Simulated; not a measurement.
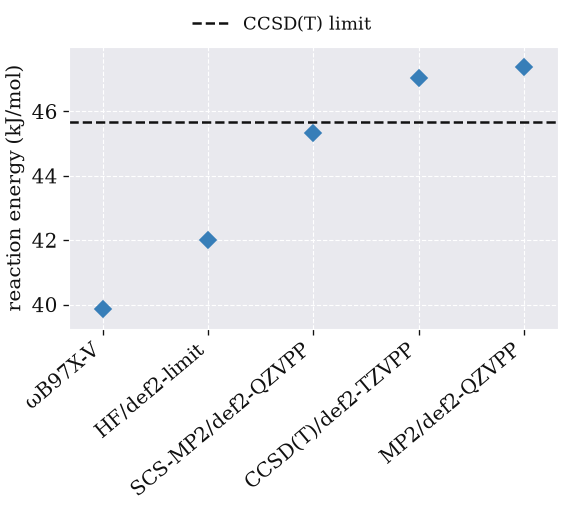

Electronic reaction energy of CH₈GeOSi (O[SiH2][CH2][GeH3]) + H₂S (S) → CH₆OSSi (O[SiH2]CS) + GeH₄ ([GeH4]) (SMILES in brackets) at several levels (functionals in def2-TZVPP unless a basis is named), isolated molecules at PBE0-D4 triple-zeta geometries, minima by their frequencies, no zero-point or thermal terms. The line is frozen-core CCSD(T) at the basis limit (MP2 extrapolated from triple and quadruple zeta, plus CCSD(T) less MP2 in a smaller set). The distance of SCS-MP2/def2-QZVPP, CCSD(T)/def2-TZVPP and MP2/def2-QZVPP to the limit includes basis error.

What do zero-point energy and temperature add?

Zero-point change 3.8 kJ/mol; at 298.15 K and 1 bar the CCSD(T) limit plus thermal terms gives an enthalpy of reaction of 46.7 and a free energy of 54.3 kJ/mol (harmonic PBE0-D4 modes, ideal gas).

Give the values.

| level | kJ/mol | less CCSD(T) limit |
| --- | --- | --- |
| ωB97X-V | 39.8 | −5.8 |
| HF/def2-limit | 42.0 | −3.7 |
| SCS-MP2/def2-QZVPP | 45.3 | −0.3 |
| CCSD(T)/def2-TZVPP | 47.0 | 1.4 |
| MP2/def2-QZVPP | 47.4 | 1.7 |
| CCSD(T) limit | 45.7 | 0.0 |

Note: no scalar relativity up to krypton; outer-core shells are correlated without core-valence functions, which makes the correlated values less sure; one conformer of each flexible molecule.
